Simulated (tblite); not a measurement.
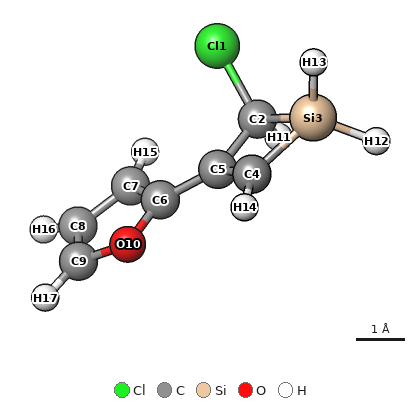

*The input geometry (ball-and-stick view, seen at a tilt; atoms are numbered from 1 in the order of the input).*

Bond lengths as drawn: C–C 1.28 to 1.47 Å, C–Cl 1.78 Å, C–H 1.07 to 1.14 Å, C–O 1.31 Å, C–Si 1.78 to 1.81 Å and H–Si 1.46 to 1.47 Å.

C₇H₇ClOSi: geometry relaxation

C₇H₇ClOSi, computed with GFN2-xTB geometry optimisation, gas phase (tblite 0.8.0).

It belongs to a series of runs on one base structure; here: H on C replaced by 2-furyl.

## Output
```
step      E/eV     max force
  0    -783.71020    8.440
  1    -784.34299    4.338
  2    -784.59229    1.027
  3    -784.64709    0.903
  4    -784.73035    0.594
  5    -784.76025    0.509
  6    -784.78337    0.422
  7    -784.80152    0.372
  8    -784.81566    0.363
  9    -784.82382    0.217
 10    -784.82829    0.212
 11    -784.83230    0.187
 12    -784.83701    0.253
 13    -784.84013    0.180
 14    -784.84135    0.072
 15    -784.84184    0.051
 16    -784.84223    0.055
 17    -784.84268    0.061
 18    -784.84311    0.044
 19    -784.84346    0.044
 20    -784.84381    0.049
 21    -784.84418    0.048
 22    -784.84453    0.042
 23    -784.84483    0.041
 24    -784.84509    0.044
 25    -784.84533    0.037
 26    -784.84551    0.031
 27    -784.84563    0.025
 28    -784.84573    0.026
 29    -784.84587    0.034
 30    -784.84604    0.047
 31    -784.84625    0.049
 32    -784.84646    0.038
 33    -784.84662    0.026
 34    -784.84673    0.025
 35    -784.84680    0.018
 36    -784.84685    0.015
 37    -784.84688    0.015
 38    -784.84693    0.017
 39    -784.84698    0.021
 40    -784.84704    0.023
 41    -784.84709    0.018
 42    -784.84714    0.018
 43    -784.84718    0.014
 44    -784.84722    0.014
 45    -784.84725    0.015
 46    -784.84728    0.016
 47    -784.84731    0.020
 48    -784.84735    0.016
 49    -784.84738    0.012
 50    -784.84739    0.009
```

## Trajectory as extended XYZ (Å, eV, eV/Å), 6 of the 51 frames kept, from step=0 to step=50
```
17
Properties=species:S:1:pos:R:3:forces:R:3 step=0 energy=-783.71020
Cl   -1.7269    0.9311   -2.0080    0.2120   0.3150  -0.1530
C    -1.6499    0.7064   -0.2394    1.9600   5.0410  -1.3850
Si   -3.0125   -0.2667    0.4476   -4.1100  -0.5790   0.6210
C    -1.4335   -1.0366    0.7438    0.3020  -7.3230   4.1860
C    -0.5979   -0.2197    0.2129    2.6650   1.2260  -1.4460
C     0.8492   -0.1891    0.0585   -0.8560   2.5210  -1.3320
C     1.5605    0.8356   -0.5897   -0.3810   0.0200   0.1010
C     2.9124    0.4830   -0.4969    0.1600  -0.4110   0.1640
C     2.9452   -0.7226    0.1835    0.9280   1.2140  -0.7060
O     1.7176   -1.0670    0.4923   -0.3380  -2.4260   1.3690
H    -1.5011    1.7105    0.2754   -0.1000  -0.4780  -1.0230
H    -3.6874    0.3855    1.5802    0.0290  -0.0810  -0.1470
H    -3.9165   -0.9529   -0.4787    0.0920   0.1930   0.0590
H    -1.2032   -2.0121    1.2843    0.1130   1.0820  -0.4880
H     1.1594    1.7277   -1.0572    0.0800  -0.4200   0.1910
H     3.7621    1.0168   -0.8722   -0.0600   0.0340  -0.0240
H     3.8154   -1.3177    0.4536   -0.6970   0.0730   0.0120
17
Properties=species:S:1:pos:R:3:forces:R:3 step=10 energy=-784.82829
Cl   -1.6351    1.0128   -2.0171    0.0660  -0.1140  -0.1370
C    -1.6049    0.7839   -0.2457    0.0460   0.0760  -0.0850
Si   -3.0183   -0.3185    0.4939    0.0040   0.0340  -0.0030
C    -1.3836   -1.1834    0.8247    0.0290  -0.0190   0.0660
C    -0.6099   -0.2483    0.2235    0.0240   0.0070  -0.0950
C     0.8071   -0.1438    0.0273   -0.0440   0.0480   0.0100
C     1.5302    0.8526   -0.5941    0.0070   0.0220  -0.0090
C     2.8859    0.4845   -0.4933    0.0130  -0.0370  -0.0090
C     2.9019   -0.7019    0.1783   -0.0510  -0.0260   0.0130
O     1.6609   -1.0904    0.4978   -0.0700   0.0190  -0.0070
H    -1.4290    1.7861    0.1350    0.0300   0.0260   0.2080
H    -3.7221    0.3597    1.5765   -0.0350  -0.0320   0.0850
H    -3.9247   -0.9113   -0.4779   -0.0060  -0.0050  -0.0430
H    -1.0592   -2.0802    1.3247    0.1100   0.0250  -0.0200
H     1.1429    1.7319   -1.0672   -0.0430  -0.0300   0.0110
H     3.7363    1.0156   -0.8702   -0.0300   0.0230   0.0040
H     3.7146   -1.3373    0.4738   -0.0510  -0.0170   0.0120
17
Properties=species:S:1:pos:R:3:forces:R:3 step=20 energy=-784.84381
Cl   -1.5941    0.9873   -2.0297   -0.0130   0.0120  -0.0320
C    -1.6045    0.7948   -0.2534    0.0090   0.0070   0.0160
Si   -3.0141   -0.3141    0.4967   -0.0340  -0.0130   0.0000
C    -1.3758   -1.1746    0.8285    0.0400   0.0140   0.0220
C    -0.6163   -0.2381    0.2150    0.0400   0.0250  -0.0150
C     0.7958   -0.1352    0.0175    0.0150   0.0320   0.0130
C     1.5255    0.8565   -0.6005   -0.0050   0.0080   0.0000
C     2.8786    0.4802   -0.4931   -0.0120  -0.0150  -0.0030
C     2.8820   -0.7060    0.1802   -0.0090  -0.0160  -0.0030
O     1.6379   -1.0860    0.4930   -0.0240  -0.0150   0.0020
H    -1.4208    1.7879    0.1549   -0.0240   0.0040  -0.0140
H    -3.7231    0.3253    1.6036    0.0060  -0.0270   0.0080
H    -3.9113   -0.9005   -0.4905    0.0110   0.0100  -0.0060
H    -1.0080   -2.0578    1.3213   -0.0180  -0.0270   0.0150
H     1.1308    1.7327   -1.0718    0.0130   0.0080  -0.0140
H     3.7296    1.0134   -0.8652   -0.0070  -0.0080   0.0090
H     3.6808   -1.3539    0.4836    0.0130  -0.0010   0.0010
17
Properties=species:S:1:pos:R:3:forces:R:3 step=30 energy=-784.84604
Cl   -1.5997    0.9856   -2.0341   -0.0100   0.0020  -0.0090
C    -1.6112    0.8001   -0.2560   -0.0260  -0.0020   0.0390
Si   -3.0123   -0.3203    0.4965   -0.0210   0.0050  -0.0060
C    -1.3689   -1.1633    0.8370    0.0310   0.0100  -0.0240
C    -0.6164   -0.2235    0.2191    0.0130   0.0170  -0.0120
C     0.7946   -0.1216    0.0198    0.0210   0.0010  -0.0070
C     1.5319    0.8612   -0.6025    0.0040   0.0100  -0.0010
C     2.8814    0.4723   -0.4952    0.0000  -0.0040   0.0050
C     2.8750   -0.7134    0.1785    0.0040  -0.0020   0.0110
O     1.6278   -1.0812    0.4933    0.0030  -0.0090   0.0140
H    -1.4443    1.7981    0.1470    0.0080  -0.0050  -0.0060
H    -3.7194    0.2841    1.6222   -0.0190   0.0060   0.0040
H    -3.8995   -0.8933   -0.5056   -0.0130  -0.0110  -0.0090
H    -1.0019   -2.0474    1.3287    0.0110  -0.0090   0.0150
H     1.1477    1.7384   -1.0802   -0.0040   0.0170  -0.0010
H     3.7376    1.0006   -0.8621   -0.0030  -0.0120  -0.0100
H     3.6705   -1.3644    0.4838    0.0020  -0.0110  -0.0010
17
Properties=species:S:1:pos:R:3:forces:R:3 step=40 energy=-784.84704
Cl   -1.6193    0.9866   -2.0329    0.0020   0.0060   0.0030
C    -1.6198    0.8053   -0.2528   -0.0080  -0.0030   0.0000
Si   -3.0136   -0.3290    0.4963    0.0080   0.0200  -0.0080
C    -1.3610   -1.1569    0.8351    0.0100   0.0060  -0.0010
C    -0.6156   -0.2105    0.2185    0.0010   0.0040   0.0090
C     0.7966   -0.1083    0.0227    0.0070  -0.0110  -0.0020
C     1.5416    0.8669   -0.6018   -0.0020   0.0030  -0.0030
C     2.8879    0.4655   -0.4960   -0.0050  -0.0020  -0.0060
C     2.8724   -0.7183    0.1814   -0.0010   0.0010  -0.0030
O     1.6222   -1.0739    0.4985    0.0090  -0.0040   0.0070
H    -1.4551    1.8055    0.1455   -0.0080  -0.0060   0.0020
H    -3.7330    0.2614    1.6219   -0.0070   0.0090   0.0070
H    -3.8980   -0.8984   -0.5110    0.0010  -0.0170  -0.0050
H    -0.9860   -2.0357    1.3312    0.0060  -0.0110  -0.0010
H     1.1630    1.7468   -1.0794    0.0030   0.0110  -0.0040
H     3.7476    0.9821   -0.8715   -0.0040  -0.0060   0.0050
H     3.6631   -1.3769    0.4844   -0.0120   0.0000   0.0010
17
Properties=species:S:1:pos:R:3:forces:R:3 step=50 energy=-784.84739
Cl   -1.6212    0.9942   -2.0297    0.0010   0.0030   0.0070
C    -1.6244    0.8089   -0.2498    0.0020   0.0020  -0.0080
Si   -3.0134   -0.3314    0.4971    0.0060   0.0010  -0.0040
C    -1.3573   -1.1527    0.8369    0.0040   0.0000  -0.0030
C    -0.6158   -0.2029    0.2209    0.0010   0.0030   0.0020
C     0.7964   -0.1022    0.0230    0.0000  -0.0040  -0.0010
C     1.5450    0.8686   -0.6042   -0.0010   0.0020   0.0060
C     2.8895    0.4602   -0.4995   -0.0010   0.0040   0.0030
C     2.8695   -0.7217    0.1808   -0.0020   0.0020  -0.0020
O     1.6182   -1.0706    0.5003    0.0010  -0.0010   0.0000
H    -1.4672    1.8094    0.1501    0.0010  -0.0010   0.0050
H    -3.7409    0.2622    1.6164   -0.0010  -0.0010   0.0000
H    -3.8873   -0.9179   -0.5100   -0.0030  -0.0050  -0.0020
H    -0.9777   -2.0334    1.3266   -0.0020   0.0020   0.0080
H     1.1715    1.7523   -1.0796    0.0010  -0.0060  -0.0060
H     3.7514    0.9722   -0.8758   -0.0010  -0.0030   0.0000
H     3.6565   -1.3832    0.4867   -0.0050   0.0010  -0.0050
```

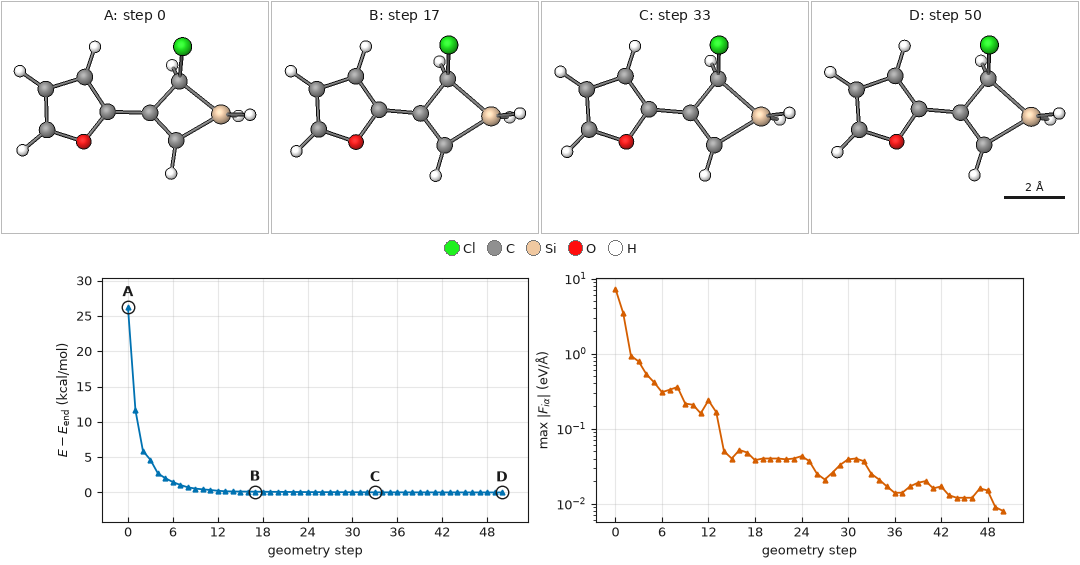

*Frames of the relaxation (ball-and-stick view, seen at a tilt) above the curves, on which the letters mark them (steps are counted from 0).*

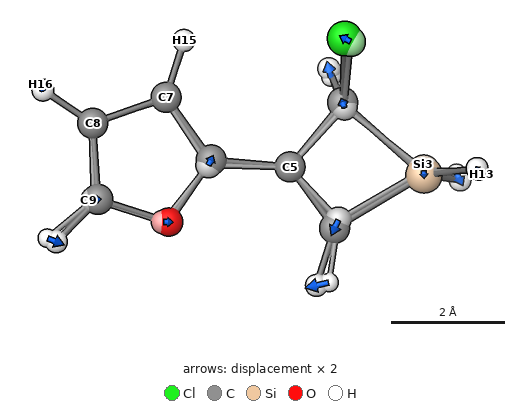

*Start (faint) and end (solid) with the displacements as blue arrows, magnified 2 times (ball-and-stick view, seen at a tilt). The two geometries are laid on each other by the best rigid fit.*

Over 50 geometry steps the energy falls by 26.2 kcal/mol. The largest force component goes from 7.3 to 0.008 eV/Å. H14 moves most after the best rigid fit: 0.23 Å. By element the largest moves are H 0.23 Å, C 0.17 Å, Cl 0.12 Å, O 0.10 Å, Si 0.08 Å. Among the contacts that change: C2–Si3 1.810 → 1.946 Å, Si3–C4 1.781 → 1.880 Å, C4–C5 1.284 → 1.353 Å, C4–H14 1.139 → 1.077 Å. Among the angles that change: C2–C5–C4 93.6° → 104.3°, Si3–C4–H14 128.9° → 138.6°, Si3–C4–C5 103.5° → 95.4°. (Atoms are counted from 1 in the order of the input.)

This output came from the following input.

## Input
```
{"job": {"kind": "relax", "xc": "GFN2-xTB", "basis": "xTB"}, "charge": 0, "multiplicity": 1}
Cl    -1.726900     0.931100    -2.008000
C     -1.649900     0.706400    -0.239400
Si    -3.012500    -0.266700     0.447600
C     -1.433500    -1.036600     0.743800
C     -0.597900    -0.219700     0.212900
C      0.849200    -0.189100     0.058500
C      1.560500     0.835600    -0.589700
C      2.912400     0.483000    -0.496900
C      2.945200    -0.722600     0.183500
O      1.717600    -1.067000     0.492300
H     -1.501100     1.710500     0.275400
H     -3.687400     0.385500     1.580200
H     -3.916500    -0.952900    -0.478700
H     -1.203200    -2.012100     1.284300
H      1.159400     1.727700    -1.057200
H      3.762100     1.016800    -0.872200
H      3.815400    -1.317700     0.453600
```

The first line tells a small driver script what to run in tblite; the rest is the geometry in Å.

Launch command:
```bash
OMP_NUM_THREADS=1 python <driver script> task.json out
```

## Key numbers

- outcome: converged
- total energy: −784.8474 eV
- hardware: 1 CPU thread, shared host
- peak memory: 0.18 GiB

Cost: the GFN2-xTB geometry optimisation behind this (17 atoms in its input) took 0.49 s of wall time on one thread of Arm Neoverse V1. The machine was shared with other jobs.
